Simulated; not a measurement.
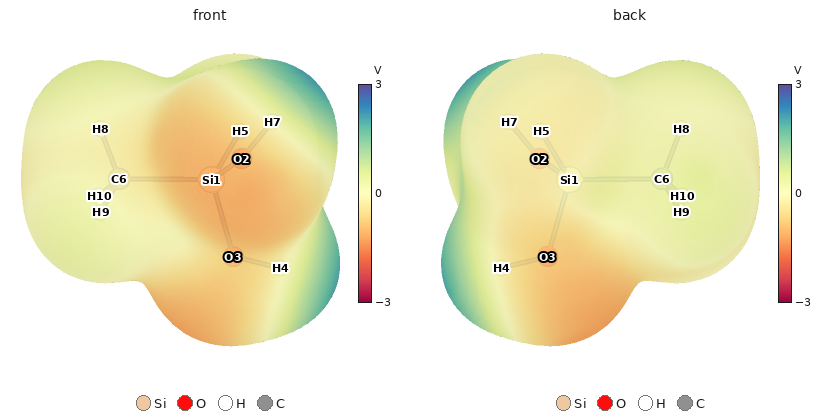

*CH6O2Si. The electrostatic potential painted on the density surface at 0.001 e/bohr³, seen from the front and from behind; the colour scale runs from red (negative) to blue (positive).*

The reactant side of a reaction path; geometry: PBE0-D4/def2-TZVP.

Theory: RKS PBE0-D4/def2-TZVPP.

```csv
atom,x (Å),y (Å),z (Å)
Si,-0.0267,0.1551,-0.4359
O,1.3989,0.9839,-0.4305
O,0.1353,-1.2602,-1.2526
H,0.5025,-1.2254,-2.1364
H,-1.0365,1.0308,-1.1017
C,-0.5200,-0.3084,1.2822
H,1.4032,1.8452,-0.8472
H,-0.6992,0.5825,1.8884
H,0.2728,-0.8915,1.7572
H,-1.4304,-0.9120,1.2764
```

### Which sites attract a positive test charge, and which a negative one?

A positive charge is drawn to the negative regions and a negative charge to the positive ones. The most negative region (about −1.2 V) lies over O2 and O3, the most positive (about +2.0 V) over H4 and H7.

The PBE0-D4/def2-TZVPP run behind this (10 atoms in its input) needed 2 s (wall time) on 4 threads of Intel Xeon at 2.7 GHz. Launch command: `dft run in.yaml --threads 4 --pin off --events-out ev --progress --plain --max-ram 9574MiB`. The host was shared, and the program was a development build.
